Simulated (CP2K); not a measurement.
# The C K edge of borylethylene in the gas phase

The C K edge of one free molecule of borylethylene (C₂H₅B), computed by linear-response time-dependent DFT in CP2K (PBE with 45 % exact exchange, aug-cc-pVDZ basis) at a relaxed geometry; the core level is corrected by the GW2X method. Each line is drawn as a Gaussian of 0.6 eV full width. Dashed lines mark the ionisation thresholds.

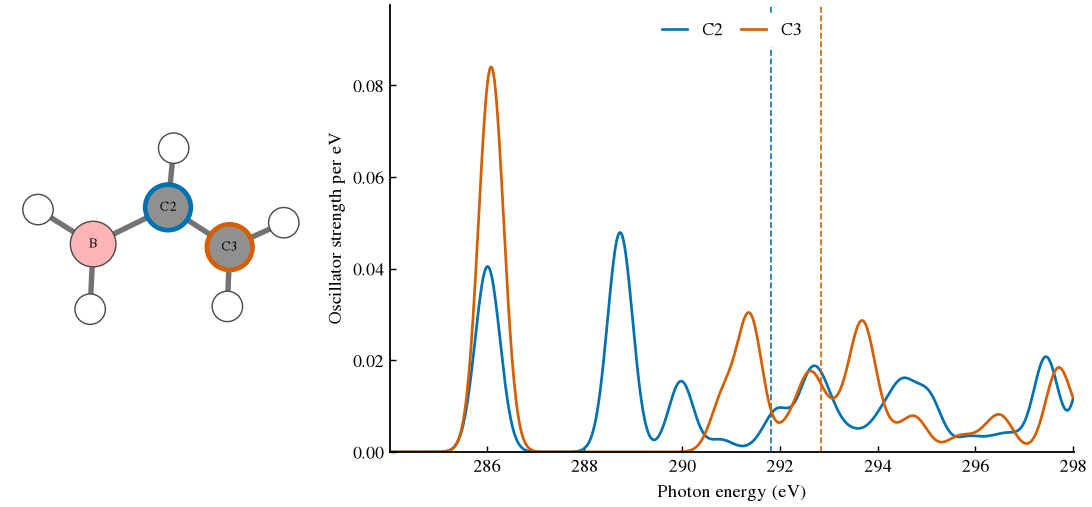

The first maxima lie at 286.0 eV for C2 (bonded to B, C and H) and 286.1 eV for C3 (bonded to C and two H). The level of C3 is the deepest: its ionisation energy, 292.8 eV, exceeds that of C2 by 1.0 eV. C 1s lines computed in this way lie anywhere from about right to 2.5 eV too high, depending on the molecule; vibrations are left out. Lines above the threshold stand for a continuum and depend on the basis set.

Measured cost: 19 s on 2 threads of AMD EPYC 7B13 (Zen 3), shared host (CP2K, core-level spectrum, PBEh(45%), all-electron, C2H5B, 8 atoms, basis aug-cc-pVDZ).
